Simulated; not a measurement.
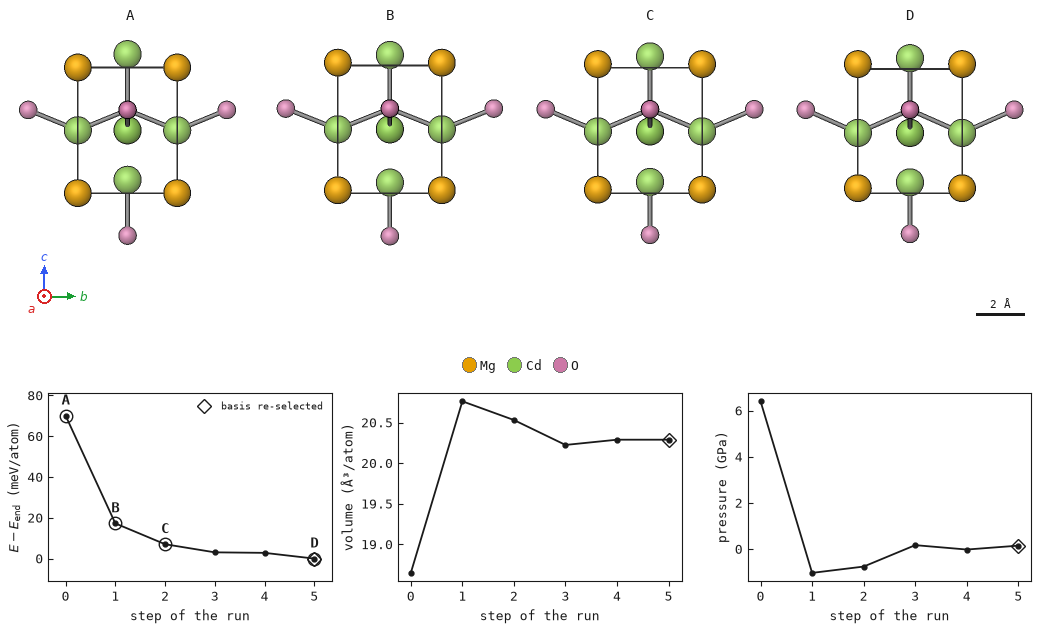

Frames of a relaxation of crystalline MgCd₃O (a generated structure, set up in P4mm) (coarse preliminary run), marked on the history of the run. Style: ball-and-stick. Shown: the cell of the calculation, along the a axis.

All numbers below come from DFT PBE, scalar-relativistic, plane waves, PAW.

Input file:
```yaml
crystal:
  lattice:
    - [4.19250376, 0.0, 0.0]
    - [0.0, 4.19250376, 0.0]
    - [0.0, 0.0, 5.30500447]
  atoms:
    - { symbol: Mg, position: [0.0, 0.0, 0.0] }
    - { symbol: Cd, position: [0.5, 0.5, 0.1059] }
    - { symbol: Cd, position: [0.0, 0.5, 0.5] }
    - { symbol: Cd, position: [0.5, 0.0, 0.5] }
    - { symbol: O, position: [0.5, 0.5, 0.662] }
basis:
  ecutwfc: 420
kpoints:
  mp_grid: { grid: [4, 4, 4] }
hamiltonian:
  xc: pbe
scf:
  occupations: { method: gaussian, width: 0.1 }
  lower_state_search: "off"
output:
  forces: true
  stress: true
  eigenvalues: true
relax:
  adjacent_minimum: "off"
  f_tol: 0.04
  max_steps: 70
  cell: { stress_tol: 0.4 }
```

Run as
```bash
dft run input.yaml --threads 1 --pin off --max-ram 2560MiB --backend cpu --events-out ev --progress --plain --runs-dir out
```

Q: What happens along the run?

A: The atom that moves furthest relative to the cell is Mg1 (0.21 Å along +c). Largest moves by element: Mg 0.21 Å, Cd 0.10 Å, O 0.05 Å. The volume changes by +8.8 %, with a = b 4.193 → 4.400 Å (+4.9 %), c 5.305 → 5.241 Å (−1.2 %). Among the contacts that change: Cd2–O5 2.355 → 2.178 Å, Cd3–O5 2.266 → 2.407 Å. Among the angles between lasting bonds that change: O5–Cd3–O5 135.4° → 132.1°, Cd3–O5–Cd3 135.4° → 132.1°. The space group stays P4mm (No. 99). The energy falls by 70.1 meV per atom in 4 accepted moves (5 points after the start). The largest force component goes from 1.3 to 0.03 eV/Å. The pressure goes from 6.40 to 0.15 GPa. The SCF was repeated once at an unchanged geometry on a basis and grid sized afresh for the cell, which shifted the energy by 2.8 meV per atom at most. Energy changes below include the shifts from bases selected anew. From step 0 to 1: Cd2 moves most (0.13 Å), volume +11.3 %, energy −52.9 meV per atom. From step 1 to 2: Cd atoms move most (0.04 Å), volume −1.1 %, energy −10.2 meV per atom. From step 2 to 5: Mg1 moves most (0.06 Å), volume −1.2 %, energy −7.0 meV per atom.

```json
{"step": "0", "E − E(0), meV/atom": "0.00", "largest force component, eV/Å": "1.3049", "pressure, GPa": "6.40", "volume, Å³/atom": "18.649", "note": ""}
{"step": "1", "E − E(0), meV/atom": "-52.87", "largest force component, eV/Å": "0.4087", "pressure, GPa": "-1.03", "volume, Å³/atom": "20.762", "note": ""}
{"step": "2", "E − E(0), meV/atom": "-63.08", "largest force component, eV/Å": "0.2799", "pressure, GPa": "-0.76", "volume, Å³/atom": "20.531", "note": ""}
{"step": "3", "E − E(0), meV/atom": "-67.06", "largest force component, eV/Å": "0.1077", "pressure, GPa": "0.17", "volume, Å³/atom": "20.225", "note": ""}
{"step": "4", "E − E(0), meV/atom": "-67.31", "largest force component, eV/Å": "0.0300", "pressure, GPa": "-0.02", "volume, Å³/atom": "20.289", "note": ""}
{"step": "5", "E − E(0), meV/atom": "-70.12", "largest force component, eV/Å": "0.0298", "pressure, GPa": "0.15", "volume, Å³/atom": "20.289", "note": "same geometry, new basis"}
```

Limits of the set-up: the k-point mesh may be coarse for a cell with partly filled bands.

Timing: the PBE cell relaxation behind this (5 atoms in its input) took 69 s of wall time on one thread of Intel Xeon at 2.5 GHz (Skylake/Cascade Lake), with a peak memory of 0.39 GiB. The host was shared with other jobs. The program was a development build.
